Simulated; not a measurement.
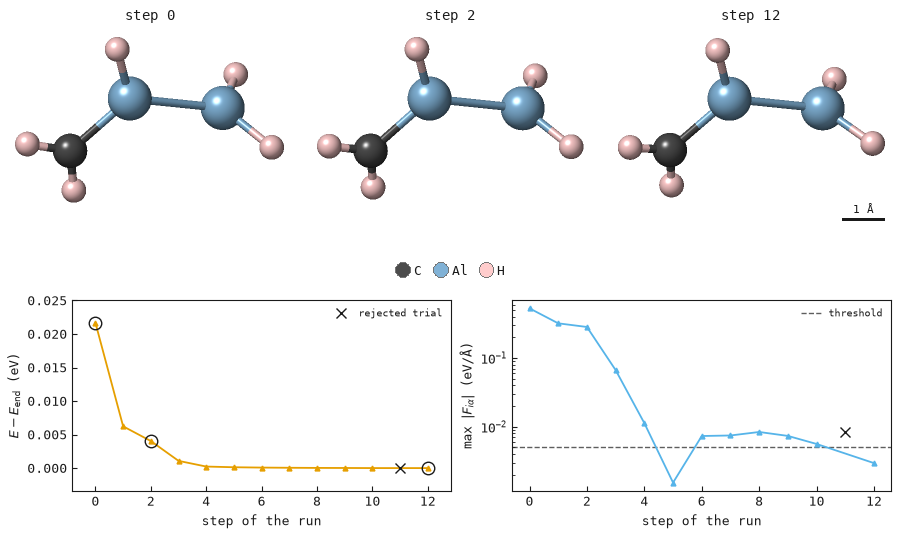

Frames of a relaxation of CH5Al2 (multiplicity 2), marked on the history of the run. The picture is a ball-and-stick view, seen at a tilt.

Level of theory: UKS PBE0-D4/def2-TZVP. Settings: force threshold 0.005 eV/Å; at most 200 steps.

### What happens along the run?

Over 11 accepted moves (12 points after the start) the energy falls by 0.022 eV. Largest force component: 0.53 eV/Å at the start, 0.003 eV/Å at the end. The line search rejected the trial step at point 11 of the run, counted from 0. The forces were under the threshold at step 5 (counted from 0), but the run went on from there. The atom that moves furthest after the best rigid fit is an H atom (0.21 Å). Largest moves by element: H 0.21 Å, C 0.03 Å, Al 0.01 Å. Some distances before and after: C–H 1.109 → 1.090 Å, Al–C 1.951 → 1.934 Å, Al–H 1.611 → 1.597 Å. From step 0 to 2: an H atom moves most (0.12 Å), energy −0.018 eV. From step 2 to 12: an H atom moves most (0.11 Å), energy −0.004 eV.

Run time: the PBE0-D4/def2-TZVP run behind this (8 atoms in its input) took 47 s of wall time on 2 threads of Arm Neoverse V2. Command: `dft run in.yaml --threads 2 --pin off --events-out ev --progress --plain --max-ram 4352MiB`. The host was shared with other jobs. The program was a development build.
